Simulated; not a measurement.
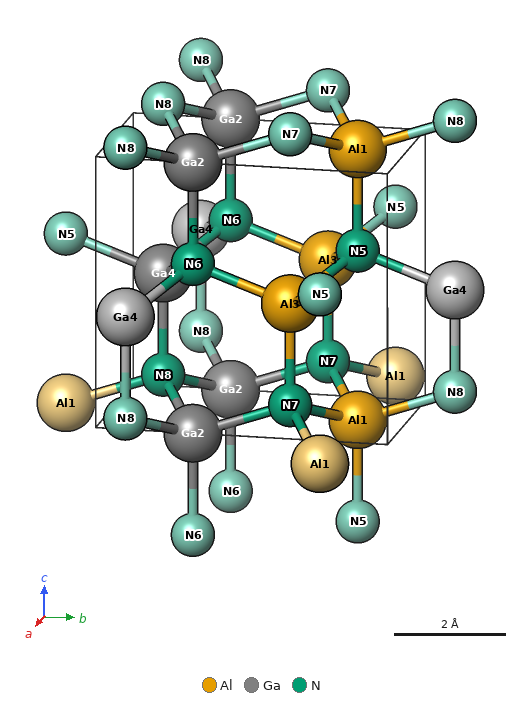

Fig. 1: The structure (ball-and-stick view of the cell of the calculation, set on other vectors, seen slightly off an axis; neighbours outside the cell are drawn fainter; atoms are numbered from 1 in the order of the input).

## Single-point calculation of AlGaN$_{2}$

AlGaN$_{2}$ (8 atoms in the cell), computed with DFT PBEsol, scalar-relativistic, plane waves, PAW, no spin polarisation.

The structure was built on a prototype by a generator; it need not be a known phase. Figures and captions count atoms from 1; the log counts them from 0 in places.

## Input file
```yaml
crystal:
  lattice:
    - [-3.13864725, 0.0, 0.0]
    - [0.0, 0.0, -5.09882128]
    - [0.0, -5.4362965, 0.0]
  atoms:
    - { symbol: Al, position: [0.5, 0.0, 0.16666667] }
    - { symbol: Ga, position: [0.0, 0.0, 0.66666667] }
    - { symbol: Al, position: [1.0, 0.5, 0.33333333] }
    - { symbol: Ga, position: [0.5, 0.5, 0.83333333] }
    - { symbol: "N", position: [0.5, 0.625, 0.16666667] }
    - { symbol: "N", position: [0.0, 0.625, 0.66666667] }
    - { symbol: "N", position: [1.0, 0.125, 0.33333333] }
    - { symbol: "N", position: [0.5, 0.125, 0.83333333] }
basis:
  ecutwfc: 420
kpoints:
  mp_grid: { grid: [6, 4, 4] }
hamiltonian:
  xc: pbesol
scf:
  occupations: { method: gaussian, width: 0.1 }
output:
  forces: true
  stress: true
  eigenvalues: true
```

Run as:
```bash
dft run input.yaml --threads 2 --pin off --max-ram 5120MiB --backend cpu --events-out ev --progress --plain --runs-dir out
```

## The program's output
```
Engine: dft, aarch64-unknown-linux-gnu
Pseudopotentials: kind: paw
Pseudopotential: Al, paw, valence charge 3, recommended cutoff 420 eV (normal), Al.paw
Pseudopotential: Ga, paw, valence charge 13, recommended cutoff 420 eV (normal), Ga.paw
Pseudopotential: N, paw, valence charge 5, recommended cutoff 420 eV (normal), N.paw
Functional definition: PBEsol
  exchange = pbesol_x
  correlation = pbesol_c
Crystal: 8 atoms, lattice volume = 86.999 Å³
Basis set: ecut = 420 eV, 1701 PW (Γ), exchange–correlation on 48×72×80 points (8 copies of the dense FFT grid, shifted against one another)
Bands: 34, of which v1, the nominal top of the filled ones, is band 26 counted from 1 (25 counted from 0)
Symmetry: 4 space group operations
Space group: Pmn21 (ITA 31), of the structure as read, at distance tolerance 4.4e-5 Å
k-points: 36 of 96 (time reversal used)
Non-local potential: Al, projectors of the file, l = 0: 2, l = 1: 2, l = 2: 1
Non-local potential: Ga, projectors of the file, l = 0: 2, l = 1: 2, l = 2: 3, l = 3: 1
Non-local potential: N, projectors of the file, l = 0: 2, l = 1: 2, l = 2: 1
PAW form: soft (Blöchl's): semilocal exchange-correlation on the pseudo side does not see the compensation charge
PAW frozen core: Al, regenerated for the run's functional, and the local potential with it (the file was generated under x = pbe(κ = 0.804, μ = 0.2195149727645171), c = pbe(β = 0.06672455060314922))
PAW frozen core: Ga, regenerated for the run's functional, and the local potential with it (the file was generated under x = pbe(κ = 0.804, μ = 0.2195149727645171), c = pbe(β = 0.06672455060314922))
PAW frozen core: N, regenerated for the run's functional, and the local potential with it (the file was generated under x = pbe(κ = 0.804, μ = 0.2195149727645171), c = pbe(β = 0.06672455060314922))
PAW one-centre angular grid: Al, 110 points (default); XC on 64 Gauss nodes
PAW one-centre angular grid: Ga, 590 points (default); XC on 64 Gauss nodes
PAW one-centre angular grid: N, 110 points (default); XC on 64 Gauss nodes
Initial density: superposition of atomic densities (neutral atoms: chi_scale 0, normalization atom), corrected by the library's trained network
Initial wavefunctions: pseudopotential atomic-orbital guess
Functional: x = pbesol(κ = 0.804, μ = 0.12345679012345678), c = pbesol(β = 0.046)
SCF iter   1: F=—  HF=-10057.514728 eV  |F-HF|=—  |Δ(HF+E_count)|=         —  Δρ=1.15e-2  dr2=1.18e-1  ethr=1.77e-3  ⟨swp⟩=6.0  Hψ=5263  notcnv=0
preconditioner: auto → Resta (q_TF=auto, 2.504 Å⁻¹)  ε∞=4.4  [insulator: Δε(μ)=2.835 eV  Ē_g=15.572 eV  σ=0.100 eV  W_gap=1.00  n_scr=22 (ndim 8)  ℏωp=28.7 eV  f_vac=0.000  D(μ)=0.00/eV (n_scr^D=0)  ε∞_Penn≈4.4]
SCF iter   2: F=—  HF=-10057.480848 eV  |F-HF|=—  |Δ(HF+E_count)|=   3.39e-2  Δρ=1.83e-3  dr2=3.52e-3  ethr=2.27e-4  ⟨swp⟩=2.2  Hψ=2057  notcnv=0  defer=94
SCF iter   3: F=—  HF=-10057.480249 eV  |F-HF|=—  |Δ(HF+E_count)|=   5.99e-4  Δρ=9.06e-4  dr2=8.49e-4  ethr=6.78e-6  ⟨swp⟩=2.3  Hψ=1542  notcnv=0  defer=66
automatic band count: iteration 3 solves 33 bands in place of 34: the levels show a gap, and the empty bands left out lie too high to hold charge; the band table lists the bands solved (type scf.n_extra_bands for more)
SCF iter   4: F=—  HF=-10057.480110 eV  |F-HF|=—  |Δ(HF+E_count)|=   1.39e-4  Δρ=2.05e-4  dr2=3.49e-5  ethr=1.63e-6  ⟨swp⟩=2.5  Hψ=1898  notcnv=0  defer=66
SCF iter   5: F=—  HF=-10057.479956 eV  |F-HF|=—  |Δ(HF+E_count)|=   1.54e-4  Δρ=1.10e-4  dr2=7.95e-6  ethr=6.70e-8  ⟨swp⟩=2.0  Hψ=2038  notcnv=0  defer=66
SCF iter   6: F=—  HF=-10057.479957 eV  |F-HF|=—  |Δ(HF+E_count)|=   6.20e-7  Δρ=2.25e-5  dr2=4.99e-7  ethr=1.53e-8  ⟨swp⟩=3.0  Hψ=2225  notcnv=0  defer=66
SCF iter   7: F=-10057.479957 eV  HF=-10057.479957 eV  |F-HF|=4.53e-8  |Δ(HF+E_count)|=  1.26e-10  Δρ=9.94e-6  dr2=8.20e-8  ethr=1.92e-10  ⟨swp⟩=9.3  Hψ=5355  notcnv=0
SCF 1 converged in 7 iterations: F = -10057.479957 eV  dr2 = 8.20e-8
  greatest PAW one-centre occupation: 0.996 electrons in one spin orbital (limit 2), on the Ga atom at site 1 (counted from 0), in its partial waves of l = 2
```

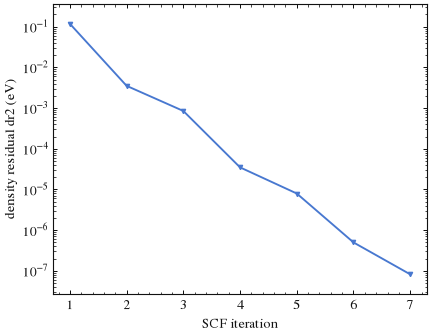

Fig. 2: Convergence of the self-consistent field: density residual dr2 against the SCF iteration. The residual falls at every step.

```
SCF converged after 7 iterations
Free energy (F): -10057.479957 eV
Harris-Foulkes:  -10057.479957 eV  (|F-HF|=4.53e-8)
Internal energy: -10057.479957 eV  (E = F + TS)
E sigma→0 (E₀):  -10057.479957 eV
Fermi energy:    9.950703 eV
--- Per-component energies (eV) ---
  E_band       = 2.014495
  E_kinetic    = 811.549658
  E_local      = -5189.958522  (includes V_loc(G=0)·N_el)
  E_nonlocal   = 1062.263044
  E_hartree    = 2360.807980
  E_xc         = -457.159354
  E_vxc        = -483.214171  (∫ρ·V_xc dr)
  E_paw        = -5307.103253  (= ΣΔE_a)
  E_vpaw       = -920.237453  (= ΣTr[D̂ρ^β])
  E_aug_tail   = 0.000214  (compensation charges beyond the density's cutoff)
  E_ewald      = -3339.756354
  E_core_change = 1.876629  (= ΣΔE_core)
  E_smearing   = -0.000000  (= −TS)
  E_closure    = -0.000000  (closes the sum)
  Σ components = -10057.479957   (vs F -10057.479957, Δ=0.00e0)
--- Forces (eV/Å), atoms counted from 1 ---
  atom   1  Al    -0.00000000    -0.04072192    -0.22066407
  atom   2  Ga    -0.00000000     0.00640259    -0.15809557
  atom   3  Al    -0.00000000     0.04072192    -0.22066407
  atom   4  Ga    -0.00000000    -0.00640259    -0.15809557
  atom   5  N     -0.00000000    -0.86712216    -0.11953645
  atom   6  N      0.00000000     0.83742326     0.49830298
  atom   7  N     -0.00000000     0.86712216    -0.11953645
  atom   8  N      0.00000000    -0.83742326     0.49830298
  max |Σ_I F_I| component: 1.38e-5 eV/Å
--- Stress (GPa, compression-positive) ---
        0.903394       0.000000       0.000000
        0.000000       0.785263       0.000000
        0.000000       0.000000       1.710186
  P = ⅓ Tr σ = 1.1329 GPa (11.329 kbar)
--- Band table (eV; the first three rows and the last of 36) ---
  k-point 0: bands = ["-7.2292", "-6.1861", "-5.9554", "-5.3794", "-4.6642", "-4.6399", "-4.5234", "-4.4642", "-4.4499", "-4.4056", "-4.2989", "-3.8214", "-3.5977", "-2.8991", "1.6179", "2.5357", "3.7034", "4.6073", "6.0188", "6.3198", "7.5363", "7.5508", "7.5526", "8.3762", "8.4013", "8.4983", "11.4031", "13.4287", "14.1389", "14.2177", "15.3826", "17.8657", "18.4473"]
  k-point 1: bands = ["-7.0705", "-6.2520", "-5.9855", "-5.3929", "-4.6643", "-4.6402", "-4.5233", "-4.4722", "-4.4476", "-4.4061", "-4.2989", "-4.1673", "-3.5104", "-2.8645", "1.8553", "3.0449", "3.7718", "4.4402", "6.1928", "6.5733", "6.9520", "7.2262", "7.4791", "7.7041", "8.2658", "8.4120", "12.3167", "13.8362", "14.5571", "14.7803", "15.3396", "17.5505", "17.9185"]
  k-point 2: bands = ["-6.7957", "-6.4566", "-6.0016", "-5.4137", "-4.6645", "-4.6405", "-4.5231", "-4.4665", "-4.4662", "-4.4065", "-4.3877", "-4.2990", "-3.4390", "-2.9164", "2.2595", "3.0334", "4.3670", "4.9500", "5.4601", "6.2158", "6.5895", "6.7391", "7.6199", "7.8462", "8.0114", "8.2761", "13.4022", "13.8282", "15.0898", "15.3263", "15.9294", "16.3212", "17.4683"]
  k-point 35: bands = ["-6.1146", "-6.1146", "-5.3591", "-5.3591", "-4.5897", "-4.5897", "-4.4455", "-4.4455", "-4.3821", "-4.3821", "-3.7766", "-3.7766", "-3.0369", "-3.0369", "1.8517", "1.8517", "2.7094", "2.7094", "6.6178", "6.6178", "6.6512", "6.6512", "6.8559", "6.8559", "6.8988", "6.8988", "13.0109", "13.0109", "13.3817", "13.3817", "16.3147", "16.3147", "17.5525"]
```

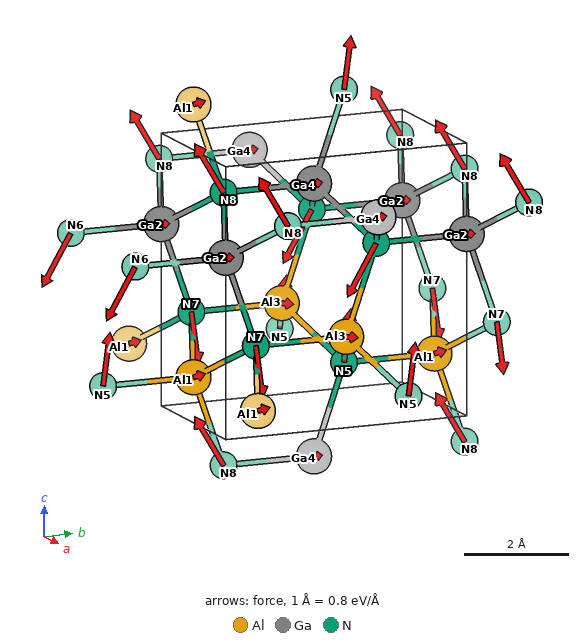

Fig. 3: Forces on the atoms as red arrows (ball-and-stick view of the cell of the calculation, seen slightly off an axis; neighbours outside the cell are drawn fainter; atoms are numbered from 1 in the order of the input). The largest act on N6, N8 (0.97 eV/Å); N5, N7 (0.88 eV/Å). The geometry is not a stationary point of this energy.

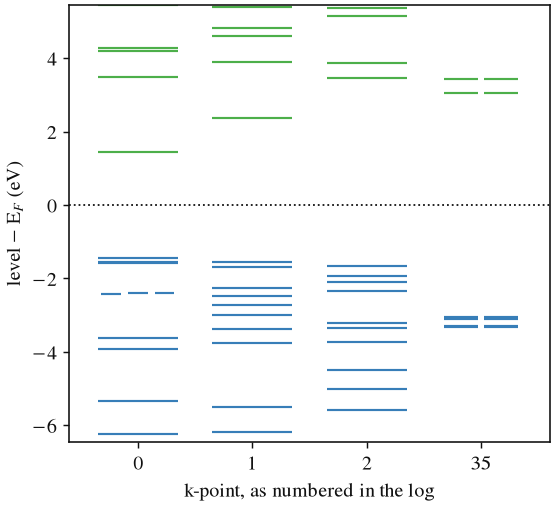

Fig. 4: Kohn–Sham levels near the Fermi level (dotted) at the few k-points that the log prints; levels within 0.02 eV of each other stand side by side. Among these points the highest filled and lowest empty levels are 2.90 eV apart, which is the gap on the mesh.

## Key numbers

| quantity | value |
| --- | --- |
| outcome | converged |
| space group (tolerance 0.01 Å) | Pmn2₁ (31) |
| electrons treated | 52 |
| free energy | −10057.4800 eV |
| Fermi energy | 9.951 eV |
| gap on the k-point mesh | 2.90 eV |
| pressure | 1.13 GPa |
| largest force (length of the vector) | 0.974 eV/Å |
| hardware | 2 threads of Arm Neoverse V2, 112 GiB of memory available, shared host |
| wall time | 5.4 s (CPU time 10 s) |
| peak memory | 0.36 GiB |
